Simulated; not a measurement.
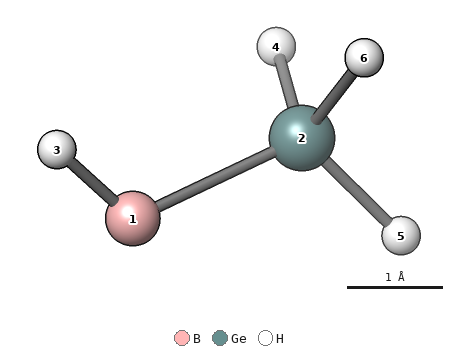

**Figure 1.** The input geometry (ball-and-stick view, seen at a tilt; atoms are numbered from 1 in the order of the input). Sticks mark near contacts. Bond lengths as drawn: B–Ge 2.07 Å, B–H 1.20 Å and Ge–H 1.54 Å.

**Geometry relaxation, with input and output: GeBH4**

The run: geometry relaxation of GeBH4, multiplicity 2. Method and program: wB97X-V/def2-SVP, UKS.

Figures and captions count atoms from 1; the log counts them from 0 in places.

**The program's output**
```
The last accepted step is kept in runs//last_step.txt (removed where the run ends without a failure and the disk answers)
Functional definition: wB97X-V
  name "wB97X-V"
  parameter omega = 0.3/bohr
  parameter cx = 0.167
  parameter cx1 = 0.603
  parameter cx2 = 1.194
  parameter css0 = 0.556
  parameter css1 = -0.257
  parameter cos0 = 1.219
  parameter cos1 = -1.850
  parameter b = 6.0
  parameter c = 0.01
  exchange = spin_sum(e_x_unif_sr(omega)*poly(b97_u_x, 1 - cx, cx1, cx2)) + cx*exact_x_sr(omega) + exact_x_lr(omega)
  correlation = spin_sum(e_c_pw_same_spin*poly(b97_u_same, css0, css1))
      + integral(e_c_pw_opposite_spin*poly(b97_u_opposite, cos0, cos1)) + vv10(b, c)
724 factors; integrals over basis functions are off by at most 3.7e-4 eV
212 factors; integrals over basis functions are off by at most 8.0e-7 eV
mean field evaluation 1: about -57242.7299 eV, gradient 9.9e0 eV
mean field evaluation 2: about -57243.1337 eV, gradient 7.5e0 eV
mean field evaluation 4: about -57243.2819 eV, gradient 2.9e-1 eV
mean field evaluation 8: about -57243.2928 eV, gradient 1.3e-2 eV
mean field evaluation 16: about -57243.2928 eV, gradient 4.0e-4 eV
mean field -57243.29280510 eV, -2103.6522096901 hartree, gradient 2.7e-5 eV, S^2 0.751777; 2 other end points of the search recorded, 0 dependent functions left out
the calculation of the forces begins
reference -57243.29280408 eV, -2103.6522096524 hartree; 21, 20 occupied and 45, 46 virtual orbitals, 724 factors
relax step   1: F+E_penalty+E_count = -57243.29280510 eV  Δ(F+E_penalty+E_count) = +0.000e0 eV  max|allowed force component| = 5.202e-1 eV/Å  Δτ_max = 0.0000 Å  (45 SCF iters, accepted)
these checks for a lower state are left out or cut short: starts, cluster_reference, orbital_swaps, neighbouring_geometries, increment
724 factors; integrals over basis functions are off by at most 4.8e-4 eV
212 factors; integrals over basis functions are off by at most 9.2e-7 eV
mean field evaluation 32: about -57243.3432 eV, gradient 2.2e-5 eV
mean field -57243.34320935 eV, -2103.6540620119 hartree, gradient 2.2e-5 eV, S^2 0.752212; 0 other end points of the search recorded, 0 dependent functions left out
[... from here on the field's lines of each further geometry are left out, up to the last ...]
relax step   2: F+E_penalty+E_count = -57243.34320935 eV  Δ(F+E_penalty+E_count) = -5.040e-2 eV  max|allowed force component| = 6.426e-1 eV/Å  Δτ_max = 0.1701 Å  (39 SCF iters, accepted)
relax step   3: F+E_penalty+E_count = -57243.37011967 eV  Δ(F+E_penalty+E_count) = -2.691e-2 eV  max|allowed force component| = 1.701e-1 eV/Å  Δτ_max = 0.0561 Å  (37 SCF iters, accepted)
relax step   4: F+E_penalty+E_count = -57243.35730914 eV  Δ(F+E_penalty+E_count) = +1.281e-2 eV  max|allowed force component| = 3.295e-1 eV/Å  Δτ_max = 0.2000 Å  (54 SCF iters, rejected (line search))
relax step   5: F+E_penalty+E_count = -57243.37693421 eV  Δ(F+E_penalty+E_count) = -6.815e-3 eV  max|allowed force component| = 5.995e-2 eV/Å  Δτ_max = 0.0641 Å  (41 SCF iters, accepted)
relax step   6: F+E_penalty+E_count = -57243.37916090 eV  Δ(F+E_penalty+E_count) = -2.227e-3 eV  max|allowed force component| = 1.836e-1 eV/Å  Δτ_max = 0.0763 Å  (51 SCF iters, accepted)
relax step   7: F+E_penalty+E_count = -57243.38044265 eV  Δ(F+E_penalty+E_count) = -1.282e-3 eV  max|allowed force component| = 3.911e-2 eV/Å  Δτ_max = 0.0628 Å  (41 SCF iters, accepted)
relax step   8: F+E_penalty+E_count = -57243.38020537 eV  Δ(F+E_penalty+E_count) = +2.373e-4 eV  max|allowed force component| = 7.058e-2 eV/Å  Δτ_max = 0.0358 Å  (40 SCF iters, rejected (line search))
relax step   9: F+E_penalty+E_count = -57243.38114895 eV  Δ(F+E_penalty+E_count) = -7.063e-4 eV  max|allowed force component| = 1.630e-2 eV/Å  Δτ_max = 0.0171 Å  (45 SCF iters, accepted)
relax step  10: F+E_penalty+E_count = -57243.38120499 eV  Δ(F+E_penalty+E_count) = -5.604e-5 eV  max|allowed force component| = 6.744e-3 eV/Å  Δτ_max = 0.0078 Å  (44 SCF iters, accepted)
the calculation of the forces begins
reference -57243.38123081 eV, -2103.6554592749 hartree; 21, 20 occupied and 45, 46 virtual orbitals, 724 factors
relax step  11: F+E_penalty+E_count = -57243.38123188 eV  Δ(F+E_penalty+E_count) = -2.689e-5 eV  max|allowed force component| = 8.901e-3 eV/Å  Δτ_max = 0.0107 Å  (35 SCF iters, accepted)
```

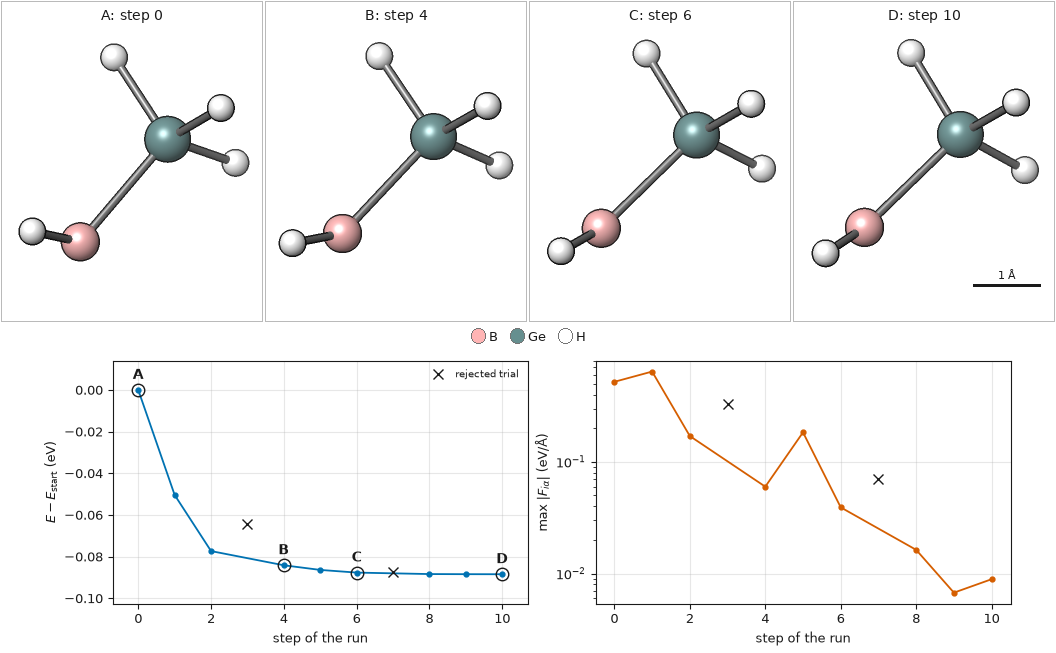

**Figure 2.** Frames of the relaxation (ball-and-stick view, seen at a tilt) above the curves, on which the letters mark them (the first geometry is step 0 here and step 1 in the log).

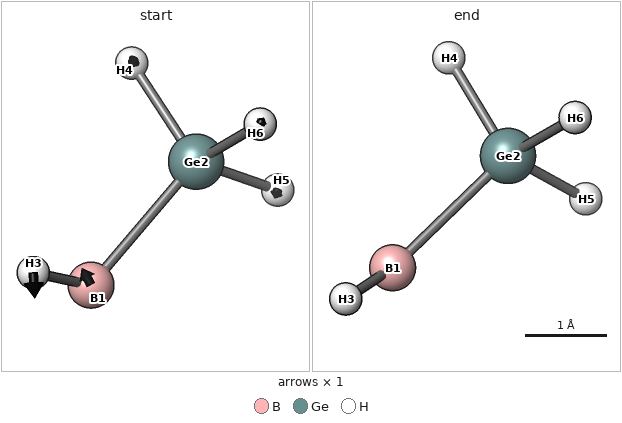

**Figure 3.** Before (left) and after (right) the relaxation, at one scale (ball-and-stick view, seen at a tilt). The black arrows give the displacements, at true length. The atom that moves furthest after the best rigid fit is H3 (0.33 Å). Largest moves by element: H 0.33 Å, B 0.25 Å, Ge 0.07 Å. Among the contacts that change: B1–Ge2 2.066 → 2.046 Å, B1–H3 1.200 → 1.206 Å. Among the angles that change: Ge2–B1–H3 117.1° → 137.1°, B1–Ge2–H5 113.8° → 110.8°, B1–Ge2–H6 112.1° → 114.9°. The energy falls by 0.088 eV in 10 geometry steps. Largest force component: 0.52 eV/Å at the start, 0.0089 eV/Å at the end. The line search rejected the trial steps at points 3, 7 (counted from 0) and went back. (Atoms are counted from 1 in the order of the input.)

```
724 factors; integrals over basis functions are off by at most 4.4e-4 eV
212 factors; integrals over basis functions are off by at most 8.7e-7 eV
mean field -57243.38123188 eV, -2103.6554593143 hartree, gradient 2.8e-5 eV, S^2 0.752229; 3 other end points of the search recorded, 0 dependent functions left out
the calculation of the forces begins
reference -57243.38123081 eV, -2103.6554592749 hartree; 21, 20 occupied and 45, 46 virtual orbitals, 724 factors
Total energy: -57243.38123081 eV, -2103.6554592749 hartree
Atom 0 at     0.024206    -0.370147    -0.736424 Å, force     0.003050    -0.000260    -0.008901 eV/Å
Atom 1 at     1.160364    -0.835278     0.900001 Å, force     0.000321     0.001530     0.002066 eV/Å
Atom 2 at     0.203790    -0.198991    -1.917134 Å, force    -0.001627    -0.000244     0.008062 eV/Å
Atom 3 at     0.941290    -2.334690     1.175081 Å, force     0.000208     0.000456     0.000162 eV/Å
Atom 4 at     0.687653    -0.050017     2.133552 Å, force     0.000333    -0.000806    -0.000096 eV/Å
Atom 5 at     2.674197    -0.594777     0.728224 Å, force    -0.002285    -0.000676    -0.001293 eV/Å
Dipole moment:     0.070586     0.011213    -0.073237 e Å
```

**Trajectory as extended XYZ (Å, eV, eV/Å), 11 frames, from step=1 to step=11**
```
6
Properties=species:S:1:pos:R:3:forces:R:3 step=1 energy=-57243.29280
B    -0.0139   -0.1230   -0.7197    0.5202  -0.3474   0.2849
Ge    1.1113   -0.7846    0.8816   -0.1909   0.1403   0.4299
H     0.3260   -0.4817   -1.8130   -0.2673   0.1405  -0.4855
H     0.9184   -2.3074    1.0483   -0.0699   0.0339  -0.0856
H     0.7292   -0.1289    2.2240    0.0463  -0.0360  -0.0453
H     2.6205   -0.5583    0.6621   -0.0383   0.0686  -0.0983
6
Properties=species:S:1:pos:R:3:forces:R:3 step=2 energy=-57243.34321
B     0.0852   -0.1974   -0.7433    0.0557  -0.0507  -0.2787
Ge    1.1177   -0.7852    0.9490    0.0046  -0.0624  -0.3928
H     0.2342   -0.4316   -1.9472   -0.0477   0.0894   0.6426
H     0.8909   -2.3079    1.0616    0.0419   0.0225   0.0700
H     0.7504   -0.1336    2.2931   -0.0844   0.0351  -0.1526
H     2.6131   -0.5281    0.6701    0.0300  -0.0339   0.1115
6
Properties=species:S:1:pos:R:3:forces:R:3 step=3 energy=-57243.37012
B     0.0710   -0.1823   -0.7299    0.0816  -0.0697  -0.0800
Ge    1.1268   -0.7940    0.9248    0.0079  -0.0153  -0.1191
H     0.2309   -0.4281   -1.9097   -0.0640   0.0641   0.1701
H     0.9077   -2.3145    1.0662    0.0076   0.0180   0.0275
H     0.7245   -0.1201    2.2452   -0.0264   0.0110  -0.0450
H     2.6306   -0.5449    0.6866   -0.0067  -0.0082   0.0466
6
Properties=species:S:1:pos:R:3:forces:R:3 step=4 energy=-57243.35731 accepted=F
B    -0.0019   -0.3683   -0.7199    0.1616   0.1144   0.3295
Ge    1.1620   -0.7879    0.9219   -0.2753  -0.1293  -0.2638
H     0.2645   -0.2864   -1.8853   -0.0506   0.0026  -0.2671
H     0.8839   -2.3002    1.0702    0.1219  -0.0038   0.1374
H     0.7143   -0.0699    2.2005    0.0126   0.0083   0.0053
H     2.6687   -0.5713    0.6959    0.0298   0.0078   0.0587
6
Properties=species:S:1:pos:R:3:forces:R:3 step=5 energy=-57243.37693
B     0.0501   -0.2386   -0.7244    0.0246  -0.0218   0.0531
Ge    1.1419   -0.8029    0.9156   -0.0047  -0.0173  -0.0599
H     0.2238   -0.3644   -1.9109   -0.0227   0.0178  -0.0416
H     0.9149   -2.3187    1.0893    0.0051   0.0199   0.0157
H     0.7107   -0.0976    2.2090   -0.0042   0.0059   0.0037
H     2.6500   -0.5618    0.7047    0.0020  -0.0045   0.0291
6
Properties=species:S:1:pos:R:3:forces:R:3 step=6 energy=-57243.37916
B     0.0264   -0.3088   -0.7223    0.0697  -0.0020  -0.1836
Ge    1.1590   -0.8103    0.9063   -0.0427  -0.0279   0.0149
H     0.2116   -0.2899   -1.9216   -0.0480   0.0131   0.1592
H     0.9207   -2.3196    1.1151    0.0147   0.0098   0.0146
H     0.7008   -0.0750    2.1747    0.0083   0.0023   0.0049
H     2.6729   -0.5804    0.7312   -0.0020   0.0047  -0.0100
6
Properties=species:S:1:pos:R:3:forces:R:3 step=7 energy=-57243.38044
B     0.0273   -0.3515   -0.7355   -0.0328   0.0124   0.0314
Ge    1.1513   -0.8274    0.9057    0.0049  -0.0079  -0.0059
H     0.2189   -0.2276   -1.9192    0.0019  -0.0029  -0.0171
H     0.9354   -2.3308    1.1615   -0.0022  -0.0021  -0.0001
H     0.6982   -0.0612    2.1590   -0.0109   0.0000  -0.0298
H     2.6603   -0.5856    0.7118    0.0391   0.0005   0.0216
6
Properties=species:S:1:pos:R:3:forces:R:3 step=8 energy=-57243.38021 accepted=F
B     0.0156   -0.3610   -0.7300    0.0620  -0.0243  -0.0252
Ge    1.1624   -0.8356    0.8976    0.0165   0.0269  -0.0012
H     0.2099   -0.2082   -1.9108   -0.0277   0.0129  -0.0110
H     0.9397   -2.3342    1.1704    0.0055  -0.0116   0.0014
H     0.6841   -0.0513    2.1277    0.0142   0.0073   0.0432
H     2.6799   -0.5936    0.7284   -0.0706  -0.0111  -0.0071
6
Properties=species:S:1:pos:R:3:forces:R:3 step=9 energy=-57243.38115
B     0.0236   -0.3582   -0.7344    0.0094   0.0015  -0.0127
Ge    1.1576   -0.8307    0.9021    0.0027   0.0021  -0.0028
H     0.2097   -0.2163   -1.9185   -0.0080  -0.0008   0.0163
H     0.9379   -2.3323    1.1653   -0.0003  -0.0015   0.0013
H     0.6920   -0.0555    2.1446   -0.0021  -0.0004  -0.0048
H     2.6708   -0.5908    0.7243   -0.0016  -0.0010   0.0027
6
Properties=species:S:1:pos:R:3:forces:R:3 step=10 energy=-57243.38120
B     0.0241   -0.3623   -0.7350    0.0067  -0.0029  -0.0066
Ge    1.1592   -0.8329    0.9010    0.0008   0.0031  -0.0006
H     0.2063   -0.2094   -1.9178   -0.0040   0.0010   0.0067
H     0.9396   -2.3335    1.1695   -0.0005  -0.0001  -0.0004
H     0.6894   -0.0532    2.1390    0.0011  -0.0002   0.0002
H     2.6729   -0.5928    0.7266   -0.0041  -0.0008   0.0007
6
Properties=species:S:1:pos:R:3:forces:R:3 step=11 energy=-57243.38123
B     0.0242   -0.3701   -0.7364    0.0031  -0.0003  -0.0089
Ge    1.1604   -0.8353    0.9000    0.0003   0.0015   0.0021
H     0.2038   -0.1990   -1.9171   -0.0016  -0.0002   0.0081
H     0.9413   -2.3347    1.1751    0.0002   0.0005   0.0002
H     0.6877   -0.0500    2.1336    0.0003  -0.0008  -0.0001
H     2.6742   -0.5948    0.7282   -0.0023  -0.0007  -0.0013
```

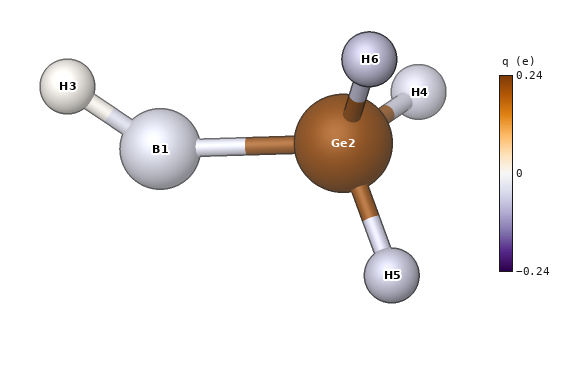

**Figure 4.** Mulliken charges, as the colour of each atom (ball-and-stick view, seen at a tilt; atoms are numbered from 1 in the order of the input). By element: B −0.05, Ge +0.23 and H −0.07 to +0.01 e.

The run was set up as follows.

**Input**
```yaml
crystal:
  periodic: [false, false, false]
  atoms:
    - symbol: B
      position_ang: [-0.013900, -0.123000, -0.719700]
    - symbol: Ge
      position_ang: [1.111300, -0.784600, 0.881600]
    - symbol: H
      position_ang: [0.326000, -0.481700, -1.813000]
    - symbol: H
      position_ang: [0.918400, -2.307400, 1.048300]
    - symbol: H
      position_ang: [0.729200, -0.128900, 2.224000]
    - symbol: H
      position_ang: [2.620500, -0.558300, 0.662100]
basis:
  gaussian:
    orbitals: def2-SVP
hamiltonian:
  xc: {name: wB97X-V}
relax: {}
magnetization:
  spin_polarized: true
  initial_magnetization: 1
```

Command:
```bash
dft run molecule.yaml --threads 1 --pin off --max-ram 3480MiB --events-out events.jsonl --progress --plain --runs-dir runs
```

**Summary**

| quantity | value |
| --- | --- |
| outcome | converged |
| total energy | −2103.655459 hartree |
| basis functions | 66 |
| largest force | 0.009 eV/Å |
| ⟨S²⟩ | 0.752 |
| SCF solution under orbital rotations | stable |
| dipole moment | 0.49 D |
| hardware | 1 thread of Arm Neoverse V1, 24 GiB of memory available, shared host |
| wall time | 2 min |
| peak memory | 0.25 GiB |
